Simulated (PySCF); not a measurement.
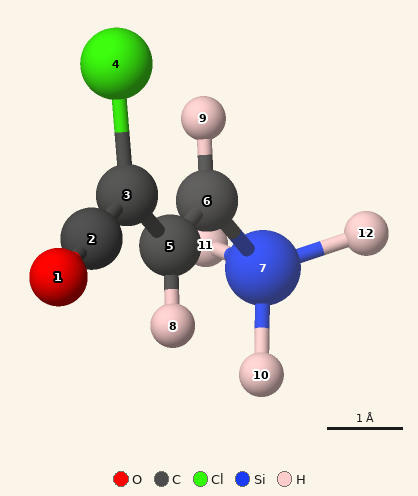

**Figure 1.** The structure as given in the input (ball-and-stick view, seen at an oblique angle; atoms are numbered from 1 in the order of the input). Bond lengths as drawn: C–C 1.32 to 1.43 Å, C–Cl 1.77 Å, C–H 1.08 to 1.10 Å, C–O 1.18 Å, C–Si 1.86 Å and H–Si 1.45 to 1.48 Å.

# C$_{4}$H$_{5}$ClOSi: geometry relaxation

System: C$_{4}$H$_{5}$ClOSi.
Method: PBE0-D3(BJ)/def2-SVP geometry optimisation, gas phase (PySCF 2.14.0).

It belongs to a series of runs on one base structure; here: C-C bond made double.

Output:
```
step   0  E = -979.34450992  max force = 0.050095
step   1  E = -979.34680056  max force = 0.011801
step   2  E = -979.34742112  max force = 0.006468
step   3  E = -979.34751253  max force = 0.005246
step   4  E = -979.34790058  max force = 0.001415
step   5  E = -979.34795347  max force = 0.000638
step   6  E = -979.34796433  max force = 0.000563
step   7  E = -979.34796489  max force = 0.000245
optimisation converged
```

Trajectory as extended XYZ (Å, eV, eV/Å), 8 frames, from step=0 to step=7:
```
12
Properties=species:S:1:pos:R:3:forces:R:3 step=0 energy=-26649.32151
O     3.9402   -0.2523   -1.0699   -1.8360   0.0139   1.1097
C     2.9316   -0.2693   -0.4583    2.5760   0.0049  -1.6391
C     1.8084   -0.3093    0.2277    0.1103  -0.3090   1.1859
Cl    2.0678   -0.7703    1.9142   -0.1681   0.1316  -0.4413
C     0.5078   -0.0129   -0.2936   -0.0109   0.0426   0.2825
C    -0.6259   -0.0438    0.4154   -0.4818  -0.0816   0.3201
Si   -2.3055    0.3453   -0.2863    0.4307  -0.2728   0.6667
H     0.5249    0.2735   -1.3345   -0.1551   0.1243  -0.6180
H    -0.5623   -0.3246    1.4808    0.0547   0.0365  -0.2226
H    -2.1783    0.6989   -1.6895    0.0487   0.1966  -0.8064
H    -3.1849   -0.8323   -0.1332   -0.2812  -0.2287  -0.0076
H    -2.8842    1.4689    0.4684   -0.2873   0.3417   0.1701
12
Properties=species:S:1:pos:R:3:forces:R:3 step=1 energy=-26649.38384
O     3.7668   -0.1546   -1.2698    0.3458  -0.0755  -0.0007
C     2.9134   -0.2591   -0.4975   -0.1251   0.1042  -0.2163
C     1.8510   -0.3363    0.2946   -0.1883  -0.1411   0.6069
Cl    2.0922   -0.7894    1.9628    0.0395   0.0588  -0.2791
C     0.5283   -0.0383   -0.2213    0.1516   0.0949  -0.0522
C    -0.6214   -0.0612    0.4718   -0.1561  -0.0384   0.0673
Si   -2.2725    0.3423   -0.2909    0.1915  -0.1041   0.3226
H     0.5368    0.2494   -1.2765   -0.0985  -0.0062  -0.1419
H    -0.5806   -0.3367    1.5342    0.0479  -0.0073  -0.0495
H    -2.0903    0.6909   -1.7171    0.0461   0.0605  -0.2807
H    -3.1910   -0.8235   -0.1739   -0.1246  -0.0825  -0.0213
H    -2.8926    1.4884    0.4248   -0.1297   0.1367   0.0450
12
Properties=species:S:1:pos:R:3:forces:R:3 step=2 energy=-26649.40072
O     3.8804   -0.2347   -1.1426    0.0891  -0.0335   0.1131
C     2.9468   -0.2820   -0.4594   -0.1268   0.0871  -0.2561
C     1.8300   -0.3143    0.2667    0.2319  -0.0135  -0.1587
Cl    2.0406   -0.7640    1.9296   -0.0425  -0.0029   0.0459
C     0.5271   -0.0051   -0.2989    0.0463  -0.0666   0.3326
C    -0.6056   -0.0467    0.4258   -0.2460   0.0339  -0.1259
Si   -2.2947    0.3400   -0.2571    0.0670  -0.0089   0.0298
H     0.5254    0.2701   -1.3614   -0.0019  -0.0177   0.0644
H    -0.5165   -0.3350    1.4804    0.0054   0.0140  -0.0058
H    -2.1660    0.7107   -1.6998   -0.0057   0.0017  -0.0124
H    -3.2038   -0.8424   -0.1311   -0.0081   0.0152  -0.0091
H    -2.9238    1.4751    0.4890   -0.0088  -0.0088  -0.0177
12
Properties=species:S:1:pos:R:3:forces:R:3 step=3 energy=-26649.40321
O     3.8817   -0.2340   -1.1824   -0.1437  -0.0084   0.1699
C     2.9442   -0.2727   -0.5017   -0.0728   0.0594  -0.2187
C     1.8528   -0.3141    0.2681   -0.0743   0.0432  -0.2168
Cl    2.1639   -0.7718    1.9077   -0.0831  -0.0508   0.2698
C     0.5156   -0.0167   -0.2249    0.0499   0.0063  -0.1865
C    -0.6379   -0.0536    0.4719    0.2159  -0.0526   0.0920
Si   -2.2970    0.3453   -0.2706   -0.0630   0.0473  -0.1275
H     0.4884    0.2527   -1.2896    0.0515   0.0142   0.0353
H    -0.5778   -0.3400    1.5280    0.0060   0.0013   0.0718
H    -2.1038    0.7113   -1.7176   -0.0175  -0.0386   0.1536
H    -3.2311   -0.8273   -0.1866    0.0631   0.0657   0.0023
H    -2.9590    1.4927    0.4388    0.0680  -0.0869  -0.0451
12
Properties=species:S:1:pos:R:3:forces:R:3 step=4 energy=-26649.41377
O     3.8599   -0.2084   -1.1930   -0.0394   0.0011   0.0270
C     2.9257   -0.2626   -0.5111    0.0228  -0.0164   0.0728
C     1.8418   -0.3208    0.2648   -0.0255   0.0135  -0.0258
Cl    2.0971   -0.7759    1.9218    0.0540   0.0007  -0.0363
C     0.5147   -0.0200   -0.2381    0.0037  -0.0076  -0.0141
C    -0.6241   -0.0602    0.4793    0.0035   0.0102  -0.0281
Si   -2.2788    0.3408   -0.2683   -0.0495   0.0110  -0.0053
H     0.4887    0.2561   -1.2996   -0.0061   0.0004   0.0033
H    -0.5559   -0.3411    1.5378    0.0221   0.0008  -0.0215
H    -2.0846    0.6968   -1.7106    0.0030  -0.0125   0.0416
H    -3.2145   -0.8245   -0.1764    0.0050   0.0114  -0.0027
H    -2.9301    1.4916    0.4345    0.0063  -0.0126  -0.0108
12
Properties=species:S:1:pos:R:3:forces:R:3 step=5 energy=-26649.41521
O     3.8833   -0.2063   -1.1587    0.0328  -0.0003  -0.0022
C     2.9373   -0.2623   -0.4946   -0.0120   0.0108  -0.0138
C     1.8391   -0.3211    0.2584    0.0046   0.0065  -0.0154
Cl    2.0923   -0.7762    1.9160   -0.0054  -0.0040   0.0061
C     0.5178   -0.0203   -0.2595   -0.0129   0.0028   0.0262
C    -0.6218   -0.0581    0.4561   -0.0187  -0.0034   0.0158
Si   -2.2912    0.3397   -0.2622    0.0227  -0.0035  -0.0056
H     0.4993    0.2563   -1.3206   -0.0012  -0.0057  -0.0076
H    -0.5425   -0.3379    1.5137   -0.0019  -0.0068   0.0057
H    -2.1210    0.6948   -1.7043   -0.0004   0.0036  -0.0201
H    -3.2226   -0.8257   -0.1540   -0.0042  -0.0098   0.0029
H    -2.9300    1.4888    0.4507   -0.0034   0.0097   0.0080
12
Properties=species:S:1:pos:R:3:forces:R:3 step=6 energy=-26649.41551
O     3.8847   -0.1972   -1.1580    0.0065   0.0027   0.0045
C     2.9360   -0.2558   -0.4974   -0.0076   0.0071  -0.0102
C     1.8383   -0.3192    0.2564    0.0091   0.0058  -0.0290
Cl    2.0998   -0.7765    1.9120   -0.0097  -0.0051   0.0183
C     0.5136   -0.0225   -0.2554    0.0098  -0.0004   0.0230
C    -0.6242   -0.0622    0.4633   -0.0071   0.0007  -0.0053
Si   -2.2888    0.3382   -0.2637   -0.0069  -0.0026   0.0009
H     0.4900    0.2527   -1.3169    0.0023  -0.0031   0.0012
H    -0.5459   -0.3417    1.5212    0.0031  -0.0024  -0.0037
H    -2.1109    0.6907   -1.7066    0.0013  -0.0017   0.0001
H    -3.2239   -0.8253   -0.1581   -0.0011  -0.0012   0.0002
H    -2.9287    1.4905    0.4445    0.0002   0.0001   0.0000
12
Properties=species:S:1:pos:R:3:forces:R:3 step=7 energy=-26649.41552
O     3.8903   -0.1836   -1.1521   -0.0121   0.0054   0.0047
C     2.9382   -0.2471   -0.4967    0.0032  -0.0008   0.0126
C     1.8392   -0.3173    0.2551   -0.0007   0.0020  -0.0120
Cl    2.0974   -0.7781    1.9109    0.0043  -0.0019   0.0031
C     0.5137   -0.0239   -0.2556   -0.0042   0.0076  -0.0072
C    -0.6249   -0.0651    0.4621    0.0111  -0.0022  -0.0003
Si   -2.2902    0.3346   -0.2641   -0.0065  -0.0001  -0.0068
H     0.4896    0.2502   -1.3175    0.0006  -0.0001   0.0014
H    -0.5455   -0.3438    1.5201   -0.0019  -0.0030  -0.0002
H    -2.1128    0.6840   -1.7083   -0.0012  -0.0033   0.0078
H    -3.2267   -0.8277   -0.1551    0.0037   0.0026   0.0001
H    -2.9284    1.4896    0.4423    0.0036  -0.0059  -0.0031
```

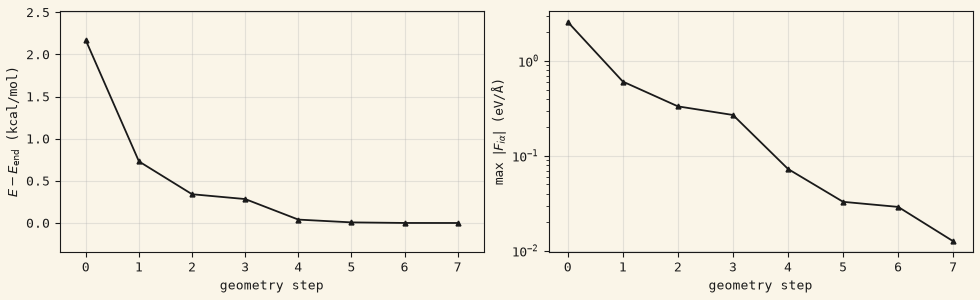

**Figure 2.** Progress of the relaxation, step by step (steps are counted from 0).

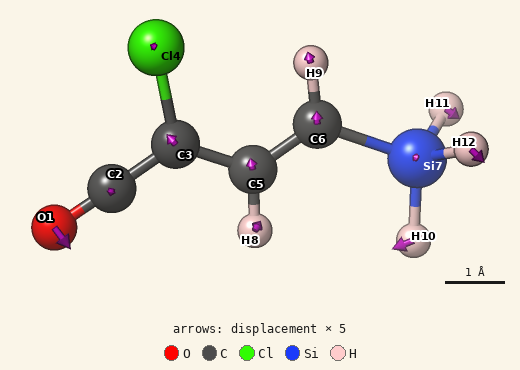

**Figure 3.** The starting structure with the displacements as pink arrows, magnified 5 times (ball-and-stick view, seen at a tilt). The two geometries are laid on each other by the best rigid fit. After 7 geometry steps the energy has fallen by 2.17 kcal/mol. The largest force component goes from 2.6 to 0.013 eV/Å. The largest move after the best rigid fit is that of O1, 0.094 Å. Largest moves by element: O 0.094 Å, H 0.081 Å, C 0.048 Å, Cl 0.024 Å, Si 0.021 Å. Distances before and after: Si7–H10 1.453 → 1.496 Å, C3–Cl4 1.767 → 1.738 Å, Si7–H12 1.472 → 1.497 Å, O1–C2 1.180 → 1.158 Å. Among the angles that change: C2–C3–Cl4 112.3° → 115.4°, C2–C3–C5 125.4° → 123.0°, C6–Si7–H11 109.4° → 111.4°. (Atoms are counted from 1 in the order of the input.)

This output came from the following input.

The input:
```
{"job": {"xc": "PBE0", "basis": "def2-SVP", "d3": "d3bj", "grid": 1, "shake": 0.01, "kind": "geom"}, "charge": 0, "multiplicity": 1}
O      3.940220    -0.252290    -1.069860
C      2.931590    -0.269350    -0.458280
C      1.808430    -0.309310     0.227740
Cl     2.067840    -0.770310     1.914150
C      0.507800    -0.012930    -0.293640
C     -0.625880    -0.043790     0.415440
Si    -2.305530     0.345310    -0.286320
H      0.524880     0.273450    -1.334500
H     -0.562270    -0.324600     1.480780
H     -2.178290     0.698880    -1.689510
H     -3.184870    -0.832250    -0.133240
H     -2.884230     1.468920     0.468410
```

The first line tells a small driver script what to run in PySCF; the rest is the geometry in Å.

Launched with:
```bash
OMP_NUM_THREADS=1 python <driver script> task.json out
```

Results in brief:

```csv
quantity,value
outcome,converged
total energy,−979.347965 hartree
dipole moment,0.46 D
point group,Cs
hardware,"1 CPU thread, shared host"
wall time,36 s
peak memory,0.56 GiB
```

Hardware: one thread of Intel Xeon 6975P-C. The machine was shared with other jobs.
